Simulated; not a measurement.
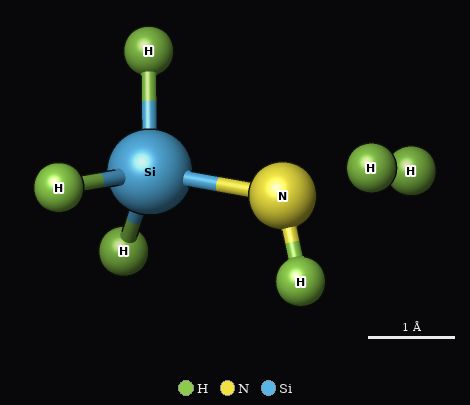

The input geometry (ball-and-stick view, seen at a tilt). Bond lengths as drawn: H–N 1.03 Å, H–Si 1.49 to 1.50 Å and N–Si 1.77 Å.

**Molecular dynamics of SiNH₆ (part 1 of 3)**

SiNH₆, multiplicity 2, computed with UKS PBE0-D4/def2-SVP.

It belongs to a series of runs on one base structure; here: dynamics from the highest image of the converged band.

Input
```yaml
crystal:
  periodic: [false, false, false]
  atoms:
    - { symbol: H, position_ang: [0.324744, -1.266685, 1.010783] }
    - { symbol: "N", position_ang: [0.875337, -0.06133, 0.482529] }
    - { symbol: Si, position_ang: [-0.237441, 0.520219, -0.765242] }
    - { symbol: H, position_ang: [-0.248379, -1.785824, 1.386476] }
    - { symbol: H, position_ang: [0.850936, 0.511515, 1.335072] }
    - { symbol: H, position_ang: [-1.578299, 0.973765, -0.276142] }
    - { symbol: H, position_ang: [0.440126, 1.68361, -1.416941] }
    - { symbol: H, position_ang: [-0.427024, -0.57537, -1.756535] }
magnetization:
  spin_polarized: true
  initial_magnetization: 1
basis:
  gaussian: { orbitals: def2-SVP }
hamiltonian:
  xc: pbe0
  dispersion: d4
md:
  timestep: 0.5
  n_steps: 200
  ensemble: nve
  temperature: 300.0
  initial_velocities: maxwell_boltzmann
  seed: 4221
```

Command:
```bash
dft run input.yaml --threads 2 --pin off --max-ram 3072MiB --backend cpu --events-out ev --progress --plain --runs-dir out
```

The program's output
```
Engine: dft, x86_64-unknown-linux-gnu
Functional definition: PBE0
  parameter a = 0.25
  parameter kappa = 0.804
  parameter beta = 0.06672455060314922
  exchange = (1 - a)*pbe_x(kappa = kappa, mu = beta*pi^2/3) + a*exact_x
  correlation = pbe_c(beta = beta)
664 factors; integrals over basis functions are off by at most 2.5e-4 eV
mean field evaluation 1: about -9450.3239 eV, gradient 2.7e1 eV
mean field evaluation 2: about -9444.7494 eV, gradient 4.2e1 eV
mean field evaluation 4: about -9453.5274 eV, gradient 7.5e-1 eV
mean field evaluation 8: about -9453.5378 eV, gradient 2.0e-2 eV
mean field evaluation 16: about -9453.5378 eV, gradient 9.4e-5 eV
mean field -9453.53780871 eV, -347.4111066319 hartree, gradient 2.5e-5 eV, S^2 0.758994; 0 other end points of the search recorded, 0 dependent functions left out
the calculation of the forces begins
reference -9453.53783348 eV, -347.4111075423 hartree; 14, 13 occupied and 48, 49 virtual orbitals, 664 factors
md step     0: t =     0.00 fs  T =   300.0 K  F+E_penalty+E_count = -9453.62606737 eV  E_kin = 0.232668 eV  conserved = -9453.39339937 eV  (28 SCF iters)
these checks for a lower state are left out or cut short: starts, cluster_reference, orbital_swaps, neighbouring_geometries, increment
664 factors; integrals over basis functions are off by at most 2.4e-4 eV
mean field -9453.53718991 eV, -347.4110838916 hartree, gradient 1.4e-5 eV, S^2 0.758756; 0 other end points of the search recorded, 0 dependent functions left out
the calculation of the forces begins
reference -9453.53721463 eV, -347.4110847999 hartree; 14, 13 occupied and 48, 49 virtual orbitals, 664 factors
md step     1: t =     0.50 fs  T =   298.3 K  F+E_penalty+E_count = -9453.62474808 eV  E_kin = 0.231350 eV  conserved = -9453.39339763 eV  (29 SCF iters)
[... from here on the SCF iterations and repeated set-up lines of each step are left out, up to the last step ...]
md step     2: t =     1.00 fs  T =   292.9 K  F+E_penalty+E_count = -9453.62055717 eV  E_kin = 0.227177 eV  conserved = -9453.39338016 eV  (29 SCF iters)
md step     3: t =     1.50 fs  T =   284.3 K  F+E_penalty+E_count = -9453.61380948 eV  E_kin = 0.220459 eV  conserved = -9453.39335021 eV  (29 SCF iters)
md step     4: t =     2.00 fs  T =   273.0 K  F+E_penalty+E_count = -9453.60502190 eV  E_kin = 0.211710 eV  conserved = -9453.39331206 eV  (29 SCF iters)
md step     5: t =     2.50 fs  T =   259.9 K  F+E_penalty+E_count = -9453.59483678 eV  E_kin = 0.201566 eV  conserved = -9453.39327121 eV  (29 SCF iters)
md step     6: t =     3.00 fs  T =   245.9 K  F+E_penalty+E_count = -9453.58393593 eV  E_kin = 0.190703 eV  conserved = -9453.39323259 eV  (29 SCF iters)
md step     7: t =     3.50 fs  T =   231.8 K  F+E_penalty+E_count = -9453.57296016 eV  E_kin = 0.179760 eV  conserved = -9453.39320028 eV  (29 SCF iters)
md step     8: t =     4.00 fs  T =   218.3 K  F+E_penalty+E_count = -9453.56244343 eV  E_kin = 0.169266 eV  conserved = -9453.39317696 eV  (30 SCF iters)
md step     9: t =     4.50 fs  T =   205.8 K  F+E_penalty+E_count = -9453.55277005 eV  E_kin = 0.159606 eV  conserved = -9453.39316373 eV  (29 SCF iters)
md step    10: t =     5.00 fs  T =   194.7 K  F+E_penalty+E_count = -9453.54415769 eV  E_kin = 0.150997 eV  conserved = -9453.39316022 eV  (29 SCF iters)
md step    11: t =     5.50 fs  T =   185.0 K  F+E_penalty+E_count = -9453.53666448 eV  E_kin = 0.143500 eV  conserved = -9453.39316491 eV  (29 SCF iters)
md step    12: t =     6.00 fs  T =   176.7 K  F+E_penalty+E_count = -9453.53021458 eV  E_kin = 0.137039 eV  conserved = -9453.39317554 eV  (29 SCF iters)
md step    13: t =     6.50 fs  T =   169.5 K  F+E_penalty+E_count = -9453.52463610 eV  E_kin = 0.131447 eV  conserved = -9453.39318943 eV  (29 SCF iters)
md step    14: t =     7.00 fs  T =   163.1 K  F+E_penalty+E_count = -9453.51970620 eV  E_kin = 0.126503 eV  conserved = -9453.39320357 eV  (29 SCF iters)
md step    15: t =     7.50 fs  T =   157.3 K  F+E_penalty+E_count = -9453.51520035 eV  E_kin = 0.121986 eV  conserved = -9453.39321433 eV  (29 SCF iters)
md step    16: t =     8.00 fs  T =   151.8 K  F+E_penalty+E_count = -9453.51094679 eV  E_kin = 0.117728 eV  conserved = -9453.39321928 eV  (29 SCF iters)
md step    17: t =     8.50 fs  T =   146.6 K  F+E_penalty+E_count = -9453.50687552 eV  E_kin = 0.113661 eV  conserved = -9453.39321485 eV  (29 SCF iters)
md step    18: t =     9.00 fs  T =   141.7 K  F+E_penalty+E_count = -9453.50306481 eV  E_kin = 0.109864 eV  conserved = -9453.39320037 eV  (29 SCF iters)
md step    19: t =     9.50 fs  T =   137.4 K  F+E_penalty+E_count = -9453.49976073 eV  E_kin = 0.106585 eV  conserved = -9453.39317586 eV  (29 SCF iters)
md step    20: t =    10.00 fs  T =   134.4 K  F+E_penalty+E_count = -9453.49736950 eV  E_kin = 0.104225 eV  conserved = -9453.39314421 eV  (29 SCF iters)
md step    21: t =    10.50 fs  T =   133.2 K  F+E_penalty+E_count = -9453.49641069 eV  E_kin = 0.103300 eV  conserved = -9453.39311041 eV  (29 SCF iters)
md step    22: t =    11.00 fs  T =   134.6 K  F+E_penalty+E_count = -9453.49743843 eV  E_kin = 0.104358 eV  conserved = -9453.39308040 eV  (29 SCF iters)
md step    23: t =    11.50 fs  T =   139.1 K  F+E_penalty+E_count = -9453.50094441 eV  E_kin = 0.107884 eV  conserved = -9453.39306044 eV  (29 SCF iters)
md step    24: t =    12.00 fs  T =   147.3 K  F+E_penalty+E_count = -9453.50725872 eV  E_kin = 0.114203 eV  conserved = -9453.39305584 eV  (29 SCF iters)
md step    25: t =    12.50 fs  T =   159.1 K  F+E_penalty+E_count = -9453.51646563 eV  E_kin = 0.123396 eV  conserved = -9453.39306973 eV  (29 SCF iters)
md step    26: t =    13.00 fs  T =   174.4 K  F+E_penalty+E_count = -9453.52835088 eV  E_kin = 0.135248 eV  conserved = -9453.39310289 eV  (29 SCF iters)
md step    27: t =    13.50 fs  T =   192.4 K  F+E_penalty+E_count = -9453.54239268 eV  E_kin = 0.149241 eV  conserved = -9453.39315215 eV  (28 SCF iters)
md step    28: t =    14.00 fs  T =   212.2 K  F+E_penalty+E_count = -9453.55781217 eV  E_kin = 0.164602 eV  conserved = -9453.39321048 eV  (28 SCF iters)
md step    29: t =    14.50 fs  T =   232.6 K  F+E_penalty+E_count = -9453.57368503 eV  E_kin = 0.180417 eV  conserved = -9453.39326804 eV  (28 SCF iters)
md step    30: t =    15.00 fs  T =   252.4 K  F+E_penalty+E_count = -9453.58909796 eV  E_kin = 0.195783 eV  conserved = -9453.39331447 eV  (27 SCF iters)
md step    31: t =    15.50 fs  T =   270.7 K  F+E_penalty+E_count = -9453.60331150 eV  E_kin = 0.209969 eV  conserved = -9453.39334216 eV  (26 SCF iters)
md step    32: t =    16.00 fs  T =   286.9 K  F+E_penalty+E_count = -9453.61588018 eV  E_kin = 0.222531 eV  conserved = -9453.39334914 eV  (27 SCF iters)
md step    33: t =    16.50 fs  T =   300.9 K  F+E_penalty+E_count = -9453.62669046 eV  E_kin = 0.233353 eV  conserved = -9453.39333764 eV  (27 SCF iters)
md step    34: t =    17.00 fs  T =   312.8 K  F+E_penalty+E_count = -9453.63591705 eV  E_kin = 0.242602 eV  conserved = -9453.39331541 eV  (27 SCF iters)
md step    35: t =    17.50 fs  T =   323.2 K  F+E_penalty+E_count = -9453.64391229 eV  E_kin = 0.250623 eV  conserved = -9453.39328950 eV  (27 SCF iters)
md step    36: t =    18.00 fs  T =   332.4 K  F+E_penalty+E_count = -9453.65108561 eV  E_kin = 0.257819 eV  conserved = -9453.39326641 eV  (29 SCF iters, 3 dispersion substeps)
md step    37: t =    18.50 fs  T =   341.1 K  F+E_penalty+E_count = -9453.65780560 eV  E_kin = 0.264557 eV  conserved = -9453.39324888 eV  (29 SCF iters, 3 dispersion substeps)
md step    38: t =    19.00 fs  T =   349.6 K  F+E_penalty+E_count = -9453.66435518 eV  E_kin = 0.271119 eV  conserved = -9453.39323647 eV  (28 SCF iters, 3 dispersion substeps)
md step    39: t =    19.50 fs  T =   358.1 K  F+E_penalty+E_count = -9453.67093568 eV  E_kin = 0.277708 eV  conserved = -9453.39322723 eV  (29 SCF iters, 3 dispersion substeps)
md step    40: t =    20.00 fs  T =   366.8 K  F+E_penalty+E_count = -9453.67769377 eV  E_kin = 0.284474 eV  conserved = -9453.39322020 eV  (39 SCF iters, 3 dispersion substeps)
md step    41: t =    20.50 fs  T =   375.9 K  F+E_penalty+E_count = -9453.68473433 eV  E_kin = 0.291517 eV  conserved = -9453.39321704 eV  (29 SCF iters, 3 dispersion substeps)
md step    42: t =    21.00 fs  T =   385.4 K  F+E_penalty+E_count = -9453.69209393 eV  E_kin = 0.298872 eV  conserved = -9453.39322173 eV  (29 SCF iters, 3 dispersion substeps)
md step    43: t =    21.50 fs  T =   395.1 K  F+E_penalty+E_count = -9453.69968072 eV  E_kin = 0.306443 eV  conserved = -9453.39323789 eV  (28 SCF iters, 3 dispersion substeps)
md step    44: t =    22.00 fs  T =   404.8 K  F+E_penalty+E_count = -9453.70722129 eV  E_kin = 0.313956 eV  conserved = -9453.39326538 eV  (28 SCF iters, 3 dispersion substeps)
md step    45: t =    22.50 fs  T =   413.9 K  F+E_penalty+E_count = -9453.71426617 eV  E_kin = 0.320968 eV  conserved = -9453.39329862 eV  (29 SCF iters, 3 dispersion substeps)
md step    46: t =    23.00 fs  T =   421.6 K  F+E_penalty+E_count = -9453.72027878 eV  E_kin = 0.326951 eV  conserved = -9453.39332745 eV  (29 SCF iters, 3 dispersion substeps)
md step    47: t =    23.50 fs  T =   427.4 K  F+E_penalty+E_count = -9453.72478773 eV  E_kin = 0.331445 eV  conserved = -9453.39334311 eV  (29 SCF iters, 3 dispersion substeps)
md step    48: t =    24.00 fs  T =   430.9 K  F+E_penalty+E_count = -9453.72753348 eV  E_kin = 0.334194 eV  conserved = -9453.39333970 eV  (29 SCF iters, 3 dispersion substeps)
md step    49: t =    24.50 fs  T =   432.3 K  F+E_penalty+E_count = -9453.72855490 eV  E_kin = 0.335237 eV  conserved = -9453.39331742 eV  (29 SCF iters, 3 dispersion substeps)
md step    50: t =    25.00 fs  T =   431.8 K  F+E_penalty+E_count = -9453.72818118 eV  E_kin = 0.334898 eV  conserved = -9453.39328309 eV  (29 SCF iters, 3 dispersion substeps)
md step    51: t =    25.50 fs  T =   430.3 K  F+E_penalty+E_count = -9453.72693682 eV  E_kin = 0.333692 eV  conserved = -9453.39324492 eV  (29 SCF iters, 3 dispersion substeps)
md step    52: t =    26.00 fs  T =   428.3 K  F+E_penalty+E_count = -9453.72540894 eV  E_kin = 0.332198 eV  conserved = -9453.39321116 eV  (29 SCF iters, 3 dispersion substeps)
md step    53: t =    26.50 fs  T =   426.7 K  F+E_penalty+E_count = -9453.72411951 eV  E_kin = 0.330932 eV  conserved = -9453.39318707 eV  (29 SCF iters, 3 dispersion substeps)
md step    54: t =    27.00 fs  T =   425.8 K  F+E_penalty+E_count = -9453.72344215 eV  E_kin = 0.330268 eV  conserved = -9453.39317455 eV  (28 SCF iters, 3 dispersion substeps)
md step    55: t =    27.50 fs  T =   426.0 K  F+E_penalty+E_count = -9453.72357286 eV  E_kin = 0.330400 eV  conserved = -9453.39317297 eV  (29 SCF iters, 3 dispersion substeps)
md step    56: t =    28.00 fs  T =   427.2 K  F+E_penalty+E_count = -9453.72453890 eV  E_kin = 0.331358 eV  conserved = -9453.39318116 eV  (29 SCF iters, 3 dispersion substeps)
md step    57: t =    28.50 fs  T =   429.4 K  F+E_penalty+E_count = -9453.72621549 eV  E_kin = 0.333017 eV  conserved = -9453.39319883 eV  (29 SCF iters, 3 dispersion substeps)
md step    58: t =    29.00 fs  T =   432.1 K  F+E_penalty+E_count = -9453.72833036 eV  E_kin = 0.335104 eV  conserved = -9453.39322586 eV  (29 SCF iters, 3 dispersion substeps)
md step    59: t =    29.50 fs  T =   434.8 K  F+E_penalty+E_count = -9453.73046579 eV  E_kin = 0.337206 eV  conserved = -9453.39326027 eV  (30 SCF iters, 3 dispersion substeps)
md step    60: t =    30.00 fs  T =   436.8 K  F+E_penalty+E_count = -9453.73209070 eV  E_kin = 0.338794 eV  conserved = -9453.39329639 eV  (29 SCF iters, 3 dispersion substeps)
md step    61: t =    30.50 fs  T =   437.5 K  F+E_penalty+E_count = -9453.73264800 eV  E_kin = 0.339322 eV  conserved = -9453.39332580 eV  (30 SCF iters, 3 dispersion substeps)
md step    62: t =    31.00 fs  T =   436.3 K  F+E_penalty+E_count = -9453.73168360 eV  E_kin = 0.338343 eV  conserved = -9453.39334077 eV  (29 SCF iters, 3 dispersion substeps)
md step    63: t =    31.50 fs  T =   432.8 K  F+E_penalty+E_count = -9453.72896575 eV  E_kin = 0.335627 eV  conserved = -9453.39333829 eV  (29 SCF iters, 3 dispersion substeps)
md step    64: t =    32.00 fs  T =   427.1 K  F+E_penalty+E_count = -9453.72453677 eV  E_kin = 0.331216 eV  conserved = -9453.39332037 eV  (30 SCF iters, 3 dispersion substeps)
md step    65: t =    32.50 fs  T =   419.5 K  F+E_penalty+E_count = -9453.71867788 eV  E_kin = 0.325385 eV  conserved = -9453.39329327 eV  (29 SCF iters)
md step    66: t =    33.00 fs  T =   410.7 K  F+E_penalty+E_count = -9453.71180766 eV  E_kin = 0.318542 eV  conserved = -9453.39326551 eV  (29 SCF iters)
md step    67: t =    33.50 fs  T =   401.2 K  F+E_penalty+E_count = -9453.70436094 eV  E_kin = 0.311119 eV  conserved = -9453.39324170 eV  (41 SCF iters)
md step    68: t =    34.00 fs  T =   391.3 K  F+E_penalty+E_count = -9453.69670659 eV  E_kin = 0.303483 eV  conserved = -9453.39322396 eV  (29 SCF iters)
md step    69: t =    34.50 fs  T =   381.5 K  F+E_penalty+E_count = -9453.68911792 eV  E_kin = 0.295907 eV  conserved = -9453.39321061 eV  (29 SCF iters)
md step    70: t =    35.00 fs  T =   372.1 K  F+E_penalty+E_count = -9453.68179489 eV  E_kin = 0.288595 eV  conserved = -9453.39320015 eV  (29 SCF iters)
md step    71: t =    35.50 fs  T =   363.2 K  F+E_penalty+E_count = -9453.67489485 eV  E_kin = 0.281703 eV  conserved = -9453.39319188 eV  (29 SCF iters)
md step    72: t =    36.00 fs  T =   355.0 K  F+E_penalty+E_count = -9453.66853853 eV  E_kin = 0.275350 eV  conserved = -9453.39318858 eV  (30 SCF iters)
md step    73: t =    36.50 fs  T =   347.6 K  F+E_penalty+E_count = -9453.66276841 eV  E_kin = 0.269574 eV  conserved = -9453.39319479 eV  (30 SCF iters)
md step    74: t =    37.00 fs  T =   340.8 K  F+E_penalty+E_count = -9453.65748426 eV  E_kin = 0.264273 eV  conserved = -9453.39321171 eV  (30 SCF iters)
md step    75: t =    37.50 fs  T =   334.2 K  F+E_penalty+E_count = -9453.65241718 eV  E_kin = 0.259181 eV  conserved = -9453.39323635 eV  (30 SCF iters)
md step    76: t =    38.00 fs  T =   327.4 K  F+E_penalty+E_count = -9453.64718307 eV  E_kin = 0.253924 eV  conserved = -9453.39325930 eV  (29 SCF iters)
md step    77: t =    38.50 fs  T =   320.0 K  F+E_penalty+E_count = -9453.64142389 eV  E_kin = 0.248153 eV  conserved = -9453.39327070 eV  (29 SCF iters)
md step    78: t =    39.00 fs  T =   311.7 K  F+E_penalty+E_count = -9453.63496963 eV  E_kin = 0.241707 eV  conserved = -9453.39326260 eV  (30 SCF iters)
md step    79: t =    39.50 fs  T =   302.6 K  F+E_penalty+E_count = -9453.62795184 eV  E_kin = 0.234716 eV  conserved = -9453.39323542 eV  (30 SCF iters)
md step    80: t =    40.00 fs  T =   293.5 K  F+E_penalty+E_count = -9453.62080522 eV  E_kin = 0.227610 eV  conserved = -9453.39319517 eV  (30 SCF iters)
md step    81: t =    40.50 fs  T =   285.0 K  F+E_penalty+E_count = -9453.61416927 eV  E_kin = 0.221017 eV  conserved = -9453.39315179 eV  (30 SCF iters)
md step    82: t =    41.00 fs  T =   278.0 K  F+E_penalty+E_count = -9453.60873224 eV  E_kin = 0.215617 eV  conserved = -9453.39311474 eV  (30 SCF iters)
md step    83: t =    41.50 fs  T =   273.3 K  F+E_penalty+E_count = -9453.60508267 eV  E_kin = 0.211993 eV  conserved = -9453.39308989 eV  (30 SCF iters)
md step    84: t =    42.00 fs  T =   271.5 K  F+E_penalty+E_count = -9453.60361708 eV  E_kin = 0.210539 eV  conserved = -9453.39307852 eV  (29 SCF iters)
md step    85: t =    42.50 fs  T =   272.6 K  F+E_penalty+E_count = -9453.60451909 eV  E_kin = 0.211440 eV  conserved = -9453.39307863 eV  (30 SCF iters)
md step    86: t =    43.00 fs  T =   276.8 K  F+E_penalty+E_count = -9453.60778989 eV  E_kin = 0.214702 eV  conserved = -9453.39308756 eV  (30 SCF iters)
md step    87: t =    43.50 fs  T =   283.9 K  F+E_penalty+E_count = -9453.61328794 eV  E_kin = 0.220183 eV  conserved = -9453.39310447 eV  (30 SCF iters)
md step    88: t =    44.00 fs  T =   293.5 K  F+E_penalty+E_count = -9453.62074205 eV  E_kin = 0.227612 eV  conserved = -9453.39313044 eV  (30 SCF iters)
md step    89: t =    44.50 fs  T =   305.0 K  F+E_penalty+E_count = -9453.62973546 eV  E_kin = 0.236569 eV  conserved = -9453.39316614 eV  (30 SCF iters)
md step    90: t =    45.00 fs  T =   317.8 K  F+E_penalty+E_count = -9453.63969778 eV  E_kin = 0.246489 eV  conserved = -9453.39320887 eV  (30 SCF iters)
md step    91: t =    45.50 fs  T =   331.0 K  F+E_penalty+E_count = -9453.64995037 eV  E_kin = 0.256699 eV  conserved = -9453.39325128 eV  (30 SCF iters)
md step    92: t =    46.00 fs  T =   343.7 K  F+E_penalty+E_count = -9453.65982101 eV  E_kin = 0.266537 eV  conserved = -9453.39328402 eV  (31 SCF iters)
md step    93: t =    46.50 fs  T =   355.2 K  F+E_penalty+E_count = -9453.66878978 eV  E_kin = 0.275489 eV  conserved = -9453.39330050 eV  (29 SCF iters)
md step    94: t =    47.00 fs  T =   365.3 K  F+E_penalty+E_count = -9453.67659747 eV  E_kin = 0.283299 eV  conserved = -9453.39329837 eV  (30 SCF iters)
md step    95: t =    47.50 fs  T =   373.9 K  F+E_penalty+E_count = -9453.68327205 eV  E_kin = 0.289990 eV  conserved = -9453.39328250 eV  (41 SCF iters)
md step    96: t =    48.00 fs  T =   381.4 K  F+E_penalty+E_count = -9453.68905912 eV  E_kin = 0.295798 eV  conserved = -9453.39326140 eV  (30 SCF iters)
md step    97: t =    48.50 fs  T =   388.2 K  F+E_penalty+E_count = -9453.69429721 eV  E_kin = 0.301055 eV  conserved = -9453.39324200 eV  (30 SCF iters)
md step    98: t =    49.00 fs  T =   394.6 K  F+E_penalty+E_count = -9453.69929759 eV  E_kin = 0.306068 eV  conserved = -9453.39322955 eV  (29 SCF iters)
md step    99: t =    49.50 fs  T =   401.1 K  F+E_penalty+E_count = -9453.70426388 eV  E_kin = 0.311039 eV  conserved = -9453.39322463 eV  (29 SCF iters)
md step   100: t =    50.00 fs  T =   407.5 K  F+E_penalty+E_count = -9453.70927527 eV  E_kin = 0.316049 eV  conserved = -9453.39322641 eV  (29 SCF iters)
md step   101: t =    50.50 fs  T =   414.0 K  F+E_penalty+E_count = -9453.71430637 eV  E_kin = 0.321074 eV  conserved = -9453.39323265 eV  (29 SCF iters)
md step   102: t =    51.00 fs  T =   420.4 K  F+E_penalty+E_count = -9453.71925399 eV  E_kin = 0.326010 eV  conserved = -9453.39324358 eV  (29 SCF iters)
md step   103: t =    51.50 fs  T =   426.4 K  F+E_penalty+E_count = -9453.72393242 eV  E_kin = 0.330671 eV  conserved = -9453.39326144 eV  (29 SCF iters)
md step   104: t =    52.00 fs  T =   431.6 K  F+E_penalty+E_count = -9453.72804047 eV  E_kin = 0.334753 eV  conserved = -9453.39328745 eV  (30 SCF iters)
md step   105: t =    52.50 fs  T =   435.6 K  F+E_penalty+E_count = -9453.73114181 eV  E_kin = 0.337822 eV  conserved = -9453.39332019 eV  (30 SCF iters)
md step   106: t =    53.00 fs  T =   437.6 K  F+E_penalty+E_count = -9453.73270185 eV  E_kin = 0.339350 eV  conserved = -9453.39335194 eV  (29 SCF iters)
```

Cost: the PBE0-D4/def2-SVP dynamics run behind this (8 atoms in its input) took 2.3 min on 2 threads of AMD EPYC 9R14 (Zen 4), with a peak memory of 0.15 GiB. The host was shared with other jobs. The program was a development build.
